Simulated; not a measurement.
# Li2Pd: from a guess to a relaxed structure, part 3 of 3

The task: take a trial cell of Li2Pd to zero force and stress.

DFT PBE, scalar-relativistic, plane waves, PAW. The steps go on from the part before.

## 4. Final relaxation

The end of the coarse run is the new start.

Contents of input.yaml:

```yaml
crystal:
  lattice:
    - [4.3153080558, 0.0, 0.0]
    - [-2.1576540279, 3.7371664015, 0.0]
    - [0.0, 0.0, 26.53190016]
  atoms:
    - { symbol: Li, position: [0.3333333333, 0.6666666667, 0.3195533149] }
    - { symbol: Li, position: [0.6666666667, 0.3333333333, 0.3195533149] }
    - { symbol: Pd, position: [0.0, 0.0, 0.2912064986] }
  periodic: [true, true, false]
basis:
  ecutwfc: 420
kpoints:
  mp_grid: { grid: [6, 6, 1] }
hamiltonian:
  xc: pbe
scf:
  occupations: { method: gaussian, width: 0.02 }
output:
  forces: true
  stress: true
  eigenvalues: true
  write_density: true
  write_potential: true
  elf: true
  volumetric_format: npy
relax:
  adjacent_minimum: "off"
  f_tol: 0.01
  max_steps: 80
  cell: { stress_2d_tol: 0.02 }
```

Command:

```
dft run input.yaml --threads 1 --pin off --max-ram 2048MiB --backend cpu --events-out ev --progress --plain --runs-dir out
```

Output, shortened:

```text
Warning: RAYON_NUM_THREADS=1 ignored (pool sized by the plan → 1); use --threads N
[...]
Pseudopotentials: kind: paw
Pseudopotential: Li, paw, valence charge 3, recommended cutoff 420 eV (normal), Li.paw
Pseudopotential: Pd, paw, valence charge 18, recommended cutoff 420 eV (normal), Pd.paw
Functional definition: PBE
[...]
Crystal: 3 atoms, lattice volume = 427.881 Å³
Basis set: ecut = 420 eV, 8351 PW (Γ), exchange–correlation on 60×60×360 points (8 copies of the dense FFT grid, shifted against one another)
[...]
WARN: The output density's exchange-correlation potential varies sharply where the density is thin. Do not read a vacuum level from v_tot or v_xc, or from such a field of the output density. On a cell that repeats whose density bears no net charge and no dipole along the vacuum's axis use [...]
  F+E_penalty+E_count = -7381.41963591 eV   max|allowed force component| = 1.160e-3 eV/Å   (the final SCF, on the basis selected at the relaxed cell)
  cell:  # Å, volume = 428.8170 Å³
    - [4.3200272400901705, 0.0, -8.351050111414912e-133]
    - [-2.1600136200450852, 3.741253334958864, 1.4781231697548026e-132]
    - [-5.1344938744008655e-132, 7.529489445143046e-132, 26.53190016]
  atoms:
    - { symbol: Li, position: [0.33333333333333326, 0.6666666666666665, 0.3193991630599484] }
    - { symbol: Li, position: [0.6666666666666665, 0.33333333333333326, 0.3193991630599484] }
    - { symbol: Pd, position: [3.944186918419507e-35, 2.4335735166099353e-35, 0.2915148022801032] }
```

It took 18 s on 1 thread of Intel Xeon 6975P-C (Granite Rapids), shared host; peak memory 0.52 GiB.

Relaxation path:

| step | energy from step 1 (eV/cell) | largest force component (eV/Å) | area (Å²) |
| --- | --- | --- | --- |
| 1 | 0.0000 | 0.0190 | 16.127 |
| 2 | -0.0001 | 0.0088 | 16.142 |
| 3 | -0.0001 | 0.0015 | 16.149 |
| 4 | -0.0001 | 0.0012 | 16.162 |
| 5 | -0.0001 | 0.0012 | 16.162 |

Step 1 is the start. The plane-wave basis is chosen anew at step 5, where the geometry repeats and the energy can jump.

|  | before | after |
| --- | --- | --- |
| a (Å) | 4.315 | 4.320 |
| b (Å) | 4.315 | 4.320 |
| γ (°) | 120.0 | 120.0 |
| area (Å²/atom) | 5.38 | 5.39 |
| thickness between outermost nuclei (Å) | 0.75 | 0.74 |
| shortest distance (Å) | 2.491 | 2.494 |
| layer group | p6mm (No. 77) | p6mm (No. 77) |

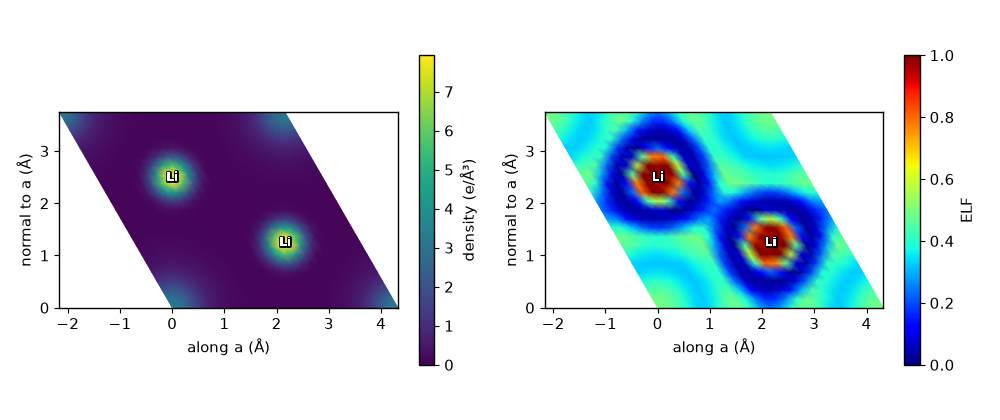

Density (left) and ELF (right) in a lattice plane of the grid's cell (edges 4.32 and 4.32 Å, at 0.319 of the third edge), which holds Li. Only atoms in the plane are labelled. Both are smooth fields of the valence electrons: close to the nuclei they are not physical.

Maxima of ELF outside the ion cores: 0.56 between the atoms, 1.6 Å from Li.

## 5. Variant: lower_state_search off

Contents of input.yaml:

```yaml
crystal:
  lattice:
    - [4.3200272401, 0.0, 0.0]
    - [-2.16001362, 3.741253335, 0.0]
    - [0.0, 0.0, 26.53190016]
  atoms:
    - { symbol: Li, position: [0.3333333333, 0.6666666667, 0.3193991631] }
    - { symbol: Li, position: [0.6666666667, 0.3333333333, 0.3193991631] }
    - { symbol: Pd, position: [0.0, 0.0, 0.2915148023] }
  periodic: [true, true, false]
basis:
  ecutwfc: 420
kpoints:
  mp_grid: { grid: [6, 6, 1] }
hamiltonian:
  xc: pbe
scf:
  occupations: { method: gaussian, width: 0.02 }
  lower_state_search: "off"
output:
  forces: true
  eigenvalues: true
  stress: true
```

Command:

```
dft run input.yaml --threads 1 --pin off --max-ram 2048MiB --backend cpu --events-out ev --progress --plain --runs-dir out
```

Output, shortened:

```text
Warning: RAYON_NUM_THREADS=1 ignored (pool sized by the plan → 1); use --threads N
[...]
[... 4 set-up lines as earlier in the session ...]
[...]
Crystal: 3 atoms, lattice volume = 428.817 Å³
[...]
--- 2D stress c σ (N/m, compression-positive) ---
        0.009163      -0.000000       0.000000
       -0.000000       0.009163       0.000000
        0.000000       0.000000       0.000000
  P = ½ c Tr σ = 0.0092 N/m
--- Band table (eV; the first three rows and the last of 7) ---
  k-point 0: bands = ["-86.9857", "-52.8127", "-52.8127", "-52.6472", "-50.2250", "-50.1498", "-6.8693", "-5.9960", "-5.9960", "-5.3081", "-5.2811", "-5.2811", "-3.3042", "-0.6541 (-0.6656°)", "0.0608", "0.5060"]
[...]
  ° read free of the cell's end (the report's vacuum.weakly_bound_levels)
```

Wall time 3.4 s (1 thread of Intel Xeon 6975P-C (Granite Rapids), shared host); peak memory 0.48 GiB.

| run | ending | energy change | gap (eV) | force (eV/Å) | cycles | time |
| --- | --- | --- | --- | --- | --- | --- |
| step 4 | converged | 0 | 1.01 | 0.00 | - | 18 s |
| variant | converged | 0.0 meV/atom | 1.01 | 0.00 | 9 | 3.4 s |

The changed input (search for lower states) leaves the energy the same to the digits printed.

## 6. Results

What follows sums up all 3 parts. Changes of volume or cell count from the first structure of part 1.

| quantity | value |
| --- | --- |
| symmetry at the end (tolerance 0.02 Å) | layer group p6mm (No. 77) |
| relaxed cell | a = 4.320 Å, b = 4.320 Å, γ = 120.0° |
| area | 5.39 Å²/atom |
| thickness between outermost nuclei | 0.74 Å |
| energy over the elements | +0.27 eV/atom |
| gap on the mesh | 1.01 eV |

**Reading.** The layer group p6mm (No. 77) is kept, and the area per atom grows by 4.5 % from the first guess. The formation energy is positive, so the separate elements lie lower. No finished test with a distortion of lower symmetry is shown, so the end may be a saddle point.
